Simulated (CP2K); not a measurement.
# C5H11Br (1-bromopentane) at GFN0-xTB

What is the energy difference between two shapes of C5H11Br (1-bromopentane) at GFN0-xTB? 

The calculation is run with CP2K 2026.2.

3 further runs of the same task are left out: 3 set aside as unsound or not needed.

## Step 1: The structure to begin with

C5H11Br has 17 atoms, charge 0, and is taken as a singlet. SMILES: `CCCCCBr`. Geometry: relaxed at GFN2-xTB. This is one conformer, not always the lowest.

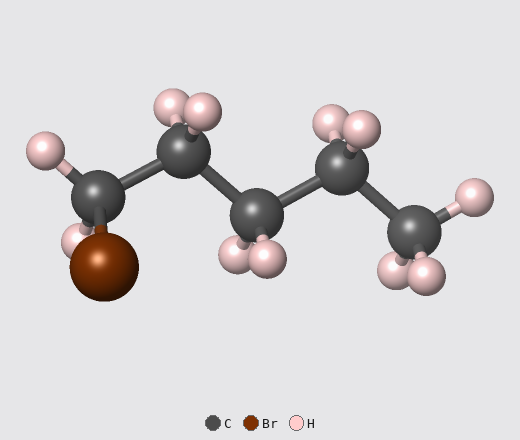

Viewed from a chosen angle; carbon dark grey, bromine brown, hydrogen pink.

## Step 2: Energy and forces at GFN0-xTB

File molecule.inp:

```
&GLOBAL
  PROJECT molecule
  RUN_TYPE ENERGY_FORCE
  PRINT_LEVEL MEDIUM
&END GLOBAL

&FORCE_EVAL
  METHOD QUICKSTEP
  &DFT
    CHARGE 0
    MULTIPLICITY 1
    &QS
      METHOD XTB
      EPS_DEFAULT 1.0E-10
      &XTB
        GFN_TYPE 0
        CHECK_ATOMIC_CHARGES F
      &END XTB
    &END QS
    &POISSON
      PERIODIC NONE
      POISSON_SOLVER ANALYTIC
    &END POISSON
    &SCF
      SCF_GUESS ATOMIC
      EPS_SCF 1.0E-07
      MAX_SCF 150
      ADDED_MOS 8
      &DIAGONALIZATION
        ALGORITHM STANDARD
      &END DIAGONALIZATION
      &MIXING
        METHOD DIRECT_P_MIXING
        ALPHA 0.4
      &END MIXING
    &END SCF
    &PRINT
      &MOMENTS
        PERIODIC F
        REFERENCE COM
        MAX_MOMENT 1
      &END MOMENTS
      &MO ON
        ENERGIES T
        OCCUPATION_NUMBERS T
        NDIGITS 6
        &EACH
          QS_SCF 0
        &END EACH
        ADD_LAST NUMERIC
      &END MO
      &HIRSHFELD OFF
      &END HIRSHFELD
    &END PRINT
  &END DFT
  &SUBSYS
    &CELL
      ABC [angstrom] 12.3 14.1 11.3
      PERIODIC NONE
    &END CELL
    &COORD
      C     -1.370310    -1.850540    -1.096420
      C     -0.807990    -1.139380     0.127540
      C      0.068300     0.047000    -0.264960
      C      0.649280     0.757020     0.954960
      C      1.543560     1.923660     0.581290
      Br     0.535270     3.368190    -0.271330
      H     -1.976490    -1.168500    -1.688040
      H     -1.991120    -2.691440    -0.797660
      H     -0.564800    -2.224460    -1.724420
      H     -0.219640    -1.844740     0.719480
      H     -1.631620    -0.788420     0.753180
      H     -0.528560     0.753790    -0.845930
      H      0.884750    -0.303030    -0.902430
      H      1.251340     0.051830     1.536210
      H     -0.162470     1.108280     1.596680
      H      2.011300     2.370400     1.457840
      H      2.309180     1.630340    -0.135990
    &END COORD
    &TOPOLOGY
      &CENTER_COORDINATES
      &END CENTER_COORDINATES
    &END TOPOLOGY
  &END SUBSYS
  &PRINT
    &FORCES ON
    &END FORCES
  &END PRINT
&END FORCE_EVAL
```

Run with:

```
$ OMP_NUM_THREADS=1 cp2k.psmp molecule.inp > molecule.out
```

The program printed:

```text
CP2K| version string:                                       CP2K version 2026.2
[...]
 GLOBAL| Method name                                                        CP2K
[...]
 GLOBAL| Run type                                                   ENERGY_FORCE
[...]
                             - Atoms:                                         17
[...]
                             - Spherical basis functions:                     51
[...]
 Number of electrons:                                                         38
[...]
 TB_DIPOLE| Moment [Debye]          0.85665818      -1.52216087       0.85448551
 TB_DIPOLE| Derivative [a.u.]       0.00000000       0.00000000       0.00000000
[...]
 ENERGY| Total FORCE_EVAL ( QS ) energy [hartree]            -20.347841442380460
 FORCES| Atomic forces [hartree/bohr]
 FORCES|   Atom     x               y               z               |f|
 FORCES|      1  1.02461468E-03  1.17662496E-03  2.30082338E-03   2.77994060E-03
 FORCES|      2  1.43888217E-03  1.64466754E-03 -1.14005469E-03   2.46475919E-03
 FORCES|      3  3.49309561E-04 -1.31362199E-03  2.86160590E-03   3.16802908E-03
 FORCES|      4  2.21766708E-03 -1.46025209E-03 -7.07080599E-04   2.74778937E-03
 FORCES|      5 -3.46928604E-03  3.17383455E-03 -2.57631366E-03   5.36158218E-03
 FORCES|      6 -2.86791505E-03  2.98733935E-03 -1.80095071E-03   4.51581184E-03
 FORCES|      7 -1.00715985E-03  2.58906648E-03 -4.67170615E-04   2.81707021E-03
 FORCES|      8 -1.14558869E-03 -1.53099583E-03  1.46034006E-03   2.40601637E-03
 FORCES|      9  2.72896858E-03 -1.31907543E-04 -4.44791869E-04   2.76812371E-03
 FORCES|     10  8.48528746E-04  2.84218571E-04 -9.74833832E-04   1.32328464E-03
 FORCES|     11 -1.81981567E-04  9.02950999E-04 -6.36455963E-04   1.11960439E-03
 FORCES|     12 -7.43458585E-04  4.29881558E-04  4.51004737E-04   9.70017574E-04
 FORCES|     13  1.75728915E-04 -4.90200173E-04  1.09136573E-03   1.20923778E-03
[...]
```

Wall time 0.44 s (1 thread of Arm Neoverse N1, shared host); peak memory 0.14 GiB.

## Step 3: The distorted shape, same level

File run.inp:

```
&GLOBAL
  PROJECT run
  RUN_TYPE ENERGY_FORCE
  PRINT_LEVEL MEDIUM
&END GLOBAL

&FORCE_EVAL
  METHOD QUICKSTEP
  &DFT
    CHARGE 0
    MULTIPLICITY 1
    &QS
      METHOD XTB
      EPS_DEFAULT 1.0E-10
      &XTB
        GFN_TYPE 0
        CHECK_ATOMIC_CHARGES F
      &END XTB
    &END QS
    ! isolated system
    &POISSON
      PERIODIC NONE
      POISSON_SOLVER ANALYTIC
    &END POISSON
    ! SCF settings
    &SCF
      SCF_GUESS ATOMIC
      EPS_SCF 1.0E-07
      MAX_SCF 150
      ADDED_MOS 8
      &DIAGONALIZATION
        ALGORITHM STANDARD
      &END DIAGONALIZATION
      &MIXING
        METHOD DIRECT_P_MIXING
        ALPHA 0.4
      &END MIXING
    &END SCF
    ! extra output
    &PRINT
      &MOMENTS
        PERIODIC F
        REFERENCE COM
        MAX_MOMENT 1
      &END MOMENTS
      &MO ON
        ENERGIES T
        OCCUPATION_NUMBERS T
        NDIGITS 6
        &EACH
          QS_SCF 0
        &END EACH
        ADD_LAST NUMERIC
      &END MO
      &HIRSHFELD OFF
      &END HIRSHFELD
    &END PRINT
  &END DFT
  ! atoms, cell and kinds
  &SUBSYS
    ! box in angstrom
    &CELL
      ABC [angstrom] 12.3 14.1 11.3
      PERIODIC NONE
    &END CELL
    &COORD
      C     -1.388329    -1.851572    -1.101483
      C     -0.789375    -1.119123     0.127808
      C      0.080775     0.049561    -0.273198
      C      0.629255     0.758893     0.970505
      C      1.558543     1.960750     0.564703
      Br     0.562733     3.387351    -0.279766
      H     -1.984004    -1.158722    -1.707046
      H     -1.995483    -2.693255    -0.777949
      H     -0.514749    -2.236015    -1.693765
      H     -0.234592    -1.842103     0.697885
      H     -1.610740    -0.754360     0.748817
      H     -0.539426     0.766789    -0.846784
      H      0.876230    -0.337678    -0.917771
      H      1.248795     0.058700     1.539314
      H     -0.183549     1.116910     1.600088
      H      2.035079     2.436240     1.484109
      H      2.319248     1.636630    -0.107417
    &END COORD
    &TOPOLOGY
      &CENTER_COORDINATES
      &END CENTER_COORDINATES
    &END TOPOLOGY
  &END SUBSYS
  ! extra output
  &PRINT
    &FORCES ON
    &END FORCES
  &END PRINT
&END FORCE_EVAL
```

Run with:

```
$ OMP_NUM_THREADS=1 cp2k.psmp run.inp > run.out
```

The program printed:

```text
CP2K| version string:                                       CP2K version 2026.2
[...]
 GLOBAL| Method name                                                        CP2K
[...]
 GLOBAL| Run type                                                   ENERGY_FORCE
[...]
                             - Atoms:                                         17
[...]
                             - Spherical basis functions:                     51
[...]
 Number of electrons:                                                         38
[...]
 TB_DIPOLE| Moment [Debye]          0.79428705      -1.43852516       0.77307040
 TB_DIPOLE| Derivative [a.u.]       0.00000000       0.00000000       0.00000000
[...]
 ENERGY| Total FORCE_EVAL ( QS ) energy [hartree]            -20.342345489666098
 FORCES| Atomic forces [hartree/bohr]
 FORCES|   Atom     x               y               z               |f|
 FORCES|      1  2.35190251E-02  4.76007201E-03  1.05762664E-03   2.40191882E-02
 FORCES|      2 -1.94304165E-02 -1.92747454E-03 -1.24776069E-02   2.31721151E-02
 FORCES|      3 -5.40253272E-03  6.29519941E-03  1.72028591E-03   8.47208823E-03
 FORCES|      4  2.08975825E-02  1.13226471E-02 -1.41762780E-02   2.76745036E-02
 FORCES|      5 -1.42207825E-02  1.19959306E-03  3.72821878E-02   3.99203107E-02
 FORCES|      6 -4.70334310E-03  4.86219827E-03 -4.51015779E-03   8.13043244E-03
 FORCES|      7  3.36551587E-03 -3.83374069E-03  2.16567559E-03   5.54205877E-03
 FORCES|      8 -9.35214612E-04  2.64841048E-04 -4.78824634E-04   1.08353135E-03
 FORCES|      9 -1.72987759E-02  5.98446493E-03  6.02781956E-03   1.92716392E-02
 FORCES|     10  8.20668599E-03 -5.53093371E-03  5.93989063E-03   1.15422365E-02
 FORCES|     11 -6.09745998E-04  2.88068387E-04  3.83672908E-04   7.75872720E-04
 FORCES|     12  6.55739472E-03 -5.81231710E-03  3.38424644E-03   9.39337956E-03
 FORCES|     13  1.64748796E-03  5.20522261E-03  2.98850846E-03   6.22412579E-03
[...]
```

Wall time 0.42 s (1 thread of Arm Neoverse N1, shared host); peak memory 0.14 GiB.

## Step 4: Summary of results

At GFN0-xTB:

| quantity | value |
| --- | --- |
| first shape: total energy | -20.34784 Eh |
| first shape: dipole moment (from atomic charges alone) | 1.94 D |
| first shape: HOMO energy | -11.34 eV |
| first shape: LUMO energy | -6.83 eV |
| first shape: HOMO–LUMO gap | 4.51 eV |
| first shape: dispersion energy | -12.91 kJ/mol |
| first shape: largest force on an atom | 0.276 eV/Å |
| distorted shape: total energy | -20.34235 Eh |
| distorted shape: dipole moment (from atomic charges alone) | 1.82 D |
| distorted shape: HOMO energy | -11.32 eV |
| distorted shape: LUMO energy | -6.73 eV |
| distorted shape: HOMO–LUMO gap | 4.59 eV |
| distorted shape: dispersion energy | -12.88 kJ/mol |
| distorted shape: largest force on an atom | 2.053 eV/Å |
| energy change with the atoms displaced | 0.150 eV |

With the atoms displaced the energy rises by 0.15 eV (3.4 kcal/mol). The first shape isn't relaxed at this level, so the change isn't measured from a minimum. The largest force (first shape) is 0.28 eV/Å: the shape isn't a stationary point for this species at this level. The dipole (first shape) comes from point charges on the atoms alone, without atomic dipoles, so it is partial. The dipole (distorted shape) comes from point charges on the atoms alone, without atomic dipoles, so it is partial.
